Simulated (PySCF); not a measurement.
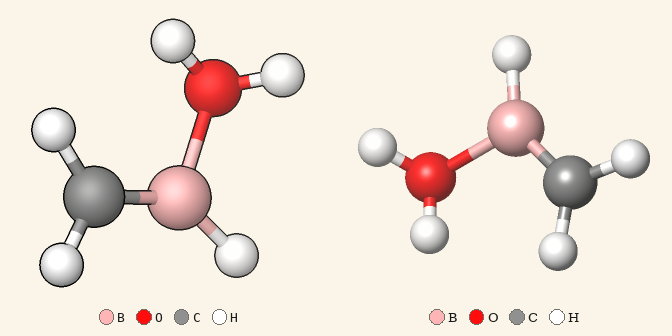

The same structure drawn twice, from different directions.

The geometry was computed by an optimisation with PBE0-D4/def2-TZVP. No frequency run is at hand to confirm it as a minimum.

Question: What is the molecular formula?

Answer: CH₅BO, 8 atoms: 1 carbon, 5 hydrogen, 1 boron and 1 oxygen.

Question: Count the bonded pairs by element.

Answer: 2 C–H, 2 O–H, 1 B–O, 1 B–H, 1 C–B. Sticks follow a distance rule.

Question: What is the point group of this geometry?

Answer: C1.

Question: How many sets of symmetry-equivalent atoms are there?

Answer: 8: 1 B, 1 O, 1 C, 1 H, 1 H, 1 H, 1 H, 1 H.

Cost: a run of the PBE0-D4/def2-TZVP calculation behind this (8 atoms in its input) needed 2.7 min of wall time on 4 threads of Arm Neoverse V2. The host was shared with other jobs.
